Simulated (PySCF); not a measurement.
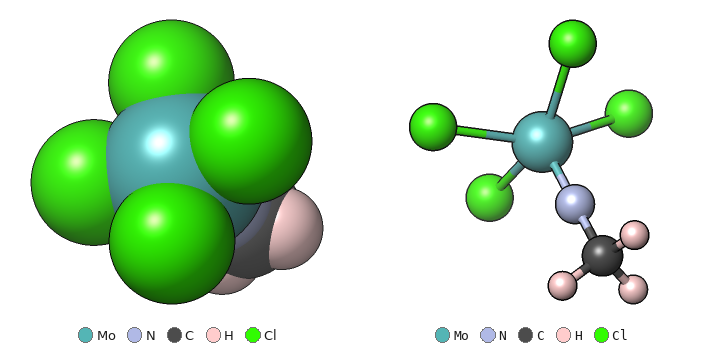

Two views of one molecule.

State: charge −1, doublet. The computed structure is the end point of a PBE0-D3(BJ)/def2-SVP optimisation. No frequency run is at hand to confirm it as a minimum. Other spin states may lie lower.

Description:

Formula CH3Cl4MoN(-). As SMILES it reads `C[N]=[Mo-]([Cl])([Cl])([Cl])[Cl]`. It is an open-shell species. Coordination: 1 Mo square pyramidal; 1 N linear; 1 C tetrahedral.

The PBE0-D3(BJ)/def2-SVP geometry optimisation behind this (10 atoms in its input) took 2 min (wall time) on one thread (processor not recorded).
